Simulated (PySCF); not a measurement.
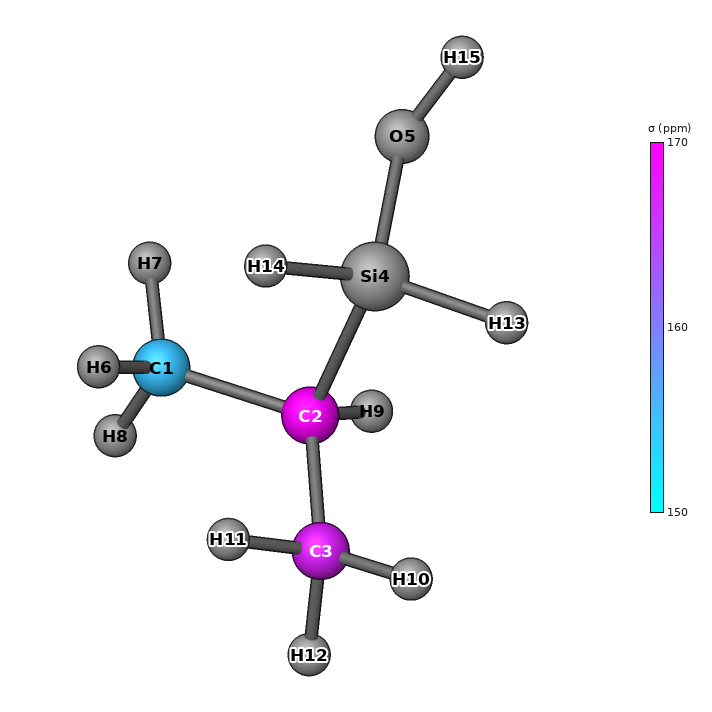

Atoms are coloured by their isotropic NMR shieldings (C only, the others grey). Geometry: a distorted geometry made from a computed GFN2-xTB structure, not a minimum. Properties computed with GIAO PBE0/pcSseg-1 NMR shielding, non-relativistic, gas phase (PySCF 2.14.0).

Give the isotropic NMR shieldings of the C atoms atom by atom.

```
atom  σ (ppm)
  C1    154.7
  C2    169.8
  C3    167.4
```

The PBE0/pcSseg-1 NMR shielding run behind this (15 atoms in its input) took 14 s (wall time) on one thread (processor not recorded).
